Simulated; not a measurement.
# C3H11NTi: what the fields show

The calculation's input:

```
crystal:
  periodic: [false, false, false]
  atoms:
    - {symbol: C, position_ang: [-0.777732, 0.302075, -1.781846]}
    - {symbol: Ti, position_ang: [-0.055646, 0.135129, 0.153859]}
    - {symbol: C, position_ang: [2.005966, 0.265605, 0.043107]}
    - {symbol: C, position_ang: [-0.629894, -1.728435, 0.844954]}
    - {symbol: N, position_ang: [-0.790634, 1.517274, 1.191371]}
    - {symbol: H, position_ang: [-1.869826, 0.228738, -1.804406]}
    - {symbol: H, position_ang: [-0.488438, 1.259513, -2.227319]}
    - {symbol: H, position_ang: [-0.357358, -0.509771, -2.387772]}
    - {symbol: H, position_ang: [2.452316, -0.038133, 0.996934]}
    - {symbol: H, position_ang: [2.374367, -0.402171, -0.744236]}
    - {symbol: H, position_ang: [2.332604, 1.285569, -0.187635]}
    - {symbol: H, position_ang: [-0.119187, -1.951705, 1.788629]}
    - {symbol: H, position_ang: [-0.355470, -2.492800, 0.108688]}
    - {symbol: H, position_ang: [-1.711452, -1.780536, 1.011184]}
    - {symbol: H, position_ang: [-0.367681, 2.423713, 1.341584]}
    - {symbol: H, position_ang: [-1.664937, 1.463136, 1.697101]}
basis:
  gaussian: {orbitals: def2-TZVPP}
hamiltonian: {xc: pbe0, dispersion: d4}
output: {orbitals: {seedname: orbitals}}
```

Launched as:

```sh
dft run in.yaml --threads 4 --pin off --events-out ev --progress --plain --max-ram 11315MiB
```

Geometry: PBE0-D4/def2-TZVP.

Computed with an electronic-structure code, RKS PBE0-D4/def2-TZVPP.

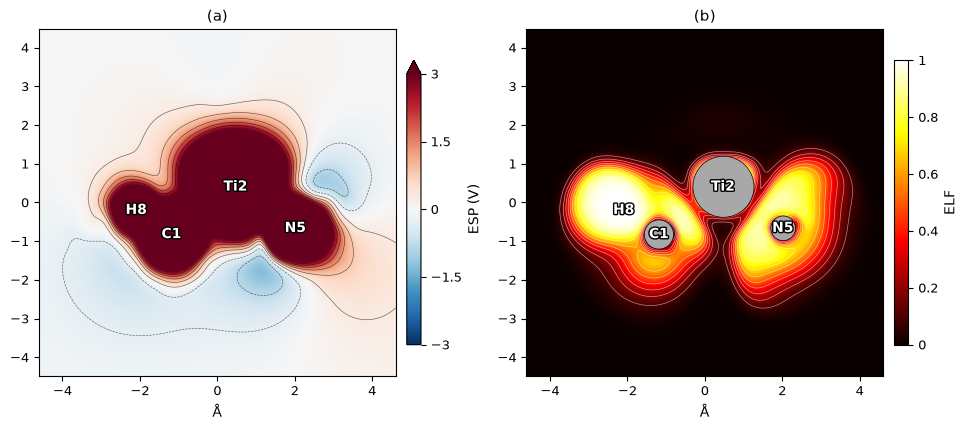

Figure 1. (a) electrostatic potential; (b) electron localisation function on the plane of atoms Ti2, C1 and H8. Grey discs cover the atomic cores in the ELF map.

Q: What does the map show?

A: The section cuts through C, Ti, N and H sites.
Ti–N (1.88 Å): the ELF peaks at about 0.90 in the valence shell of N, 0.6 Å from its nucleus, and is about 0.35 at the midpoint.
C–Ti (2.07 Å): the ELF peaks at about 0.95 in the valence shell of C, 0.6 Å from its nucleus, and is about 0.60 at the midpoint.
C–H (1.10 Å): the ELF climbs to about 1 towards the hydrogen, as it does in any bond to H; an ordinary covalent bond to hydrogen.
In this plane, outside the dense part of the molecule, the potential is most negative (−1.3 V) near N5.

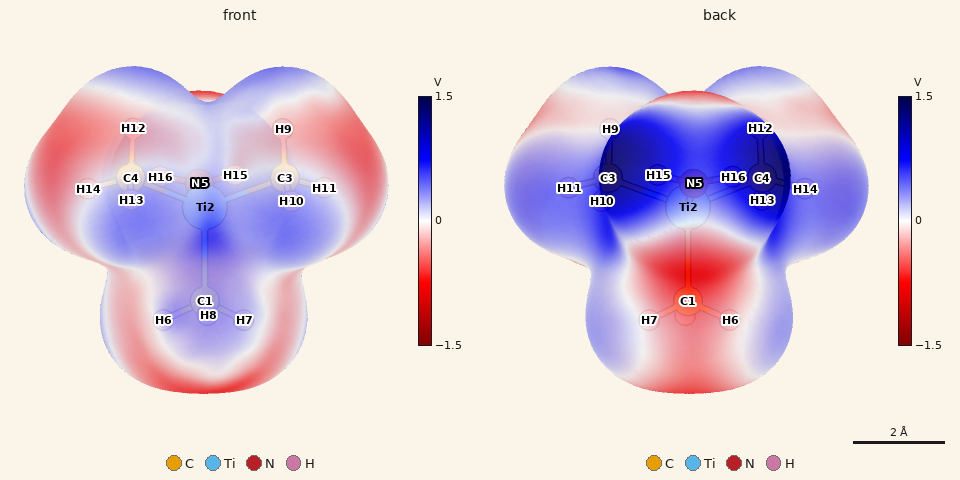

Figure 2. The molecular electrostatic potential painted on the density surface at 0.001 e/bohr³, seen from the front and from behind; the colour scale runs from red (negative) to blue (positive).

Q: Describe the electrostatic potential map.

A: The most negative region (about −0.7 V, or −16 kcal/mol for a unit charge) lies over C1 and N5, the most positive (about +1.3 V, or +30 kcal/mol for a unit charge) over H15 and H16.

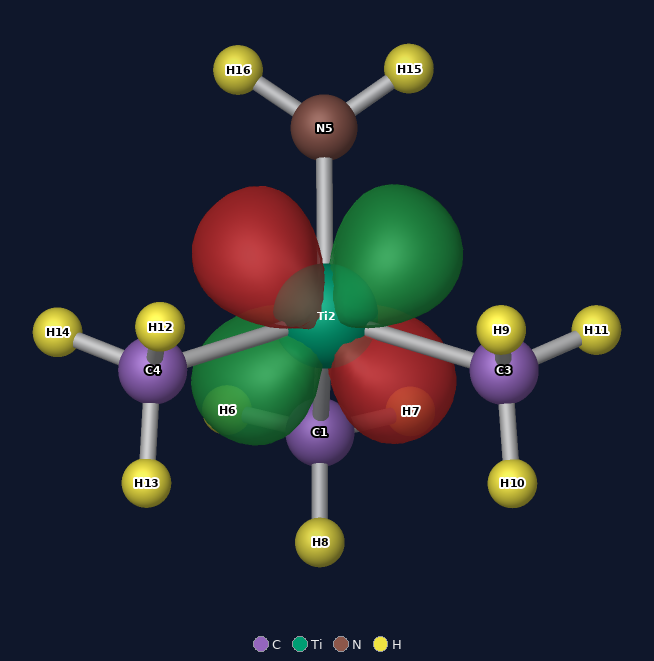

Figure 3. The LUMO at ±0.15 Å⁻³ᐟ² (green and red are the two phases), seen from one side.

Q: What is the character of this orbital?

A: It lies mainly on Ti2 (about 80 %). Its energy is −1.35 eV.

The PBE0-D4/def2-TZVPP single point behind this (16 atoms in its input) took 3.4 s of wall time on 4 threads of Intel Xeon 6975P-C. The host was shared, and the program was a development build.
